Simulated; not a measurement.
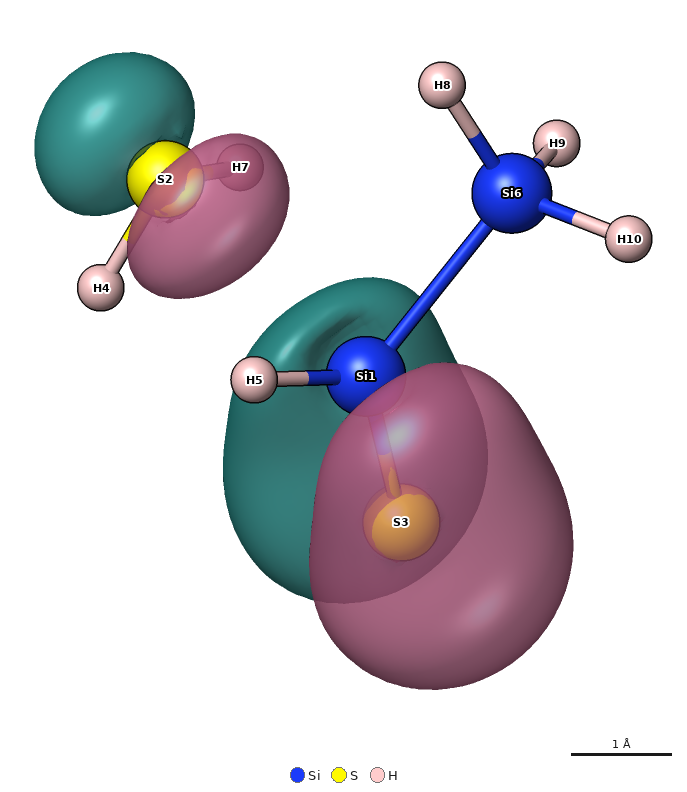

*H₄SSi₂···H₂S. The HOMO−1 at ±0.08 Å⁻³ᐟ² (teal and pink are the two phases), seen at a tilt.*

Level of theory: RHF/cc-pVDZ.

The calculation's input:

```
crystal:
  periodic: [false, false, false]
  atoms:
    - { symbol: Si, position_ang: [-0.915863, -0.724445, -0.652223] }
    - { symbol: S, position_ang: [1.667149, 1.310224, -1.7287] }
    - { symbol: S, position_ang: [0.168061, -2.169431, -1.422331] }
    - { symbol: H, position_ang: [1.680757, -0.026785, -1.931088] }
    - { symbol: H, position_ang: [-1.960301, -0.002384, -1.427277] }
    - { symbol: Si, position_ang: [-0.790923, -0.016185, 1.611078] }
    - { symbol: H, position_ang: [2.476899, 1.270132, -0.662579] }
    - { symbol: H, position_ang: [-0.845383, 1.467394, 1.681065] }
    - { symbol: H, position_ang: [0.475781, -0.519516, 2.195911] }
    - { symbol: H, position_ang: [-1.956176, -0.589004, 2.336244] }
basis:
  gaussian: { orbitals: cc-pVDZ }
hamiltonian:
  xc: hf
relax:
  f_tol: 0.03
  max_steps: 50
output:
  orbitals: {}
```

Launched as:

```sh
dft run input.yaml --threads 2 --pin off --max-ram 3072MiB --backend cpu --events-out ev --progress --plain --runs-dir out
```

The fields are those of the run's last geometry, not of the input's.

Where does this orbital lie, and at what energy?

Its weight (Hirshfeld) is mainly on S3 (about 70 %), Si1 (about 20 %) and S2 (about 10 %). Its energy is −9.47 eV.

Timing: the run behind this (10 atoms in its input) needed 16 s of wall time on 2 threads of AMD EPYC 9R45 (Zen 5), with a peak memory of 0.25 GiB. The host was shared, and the program was a development build.
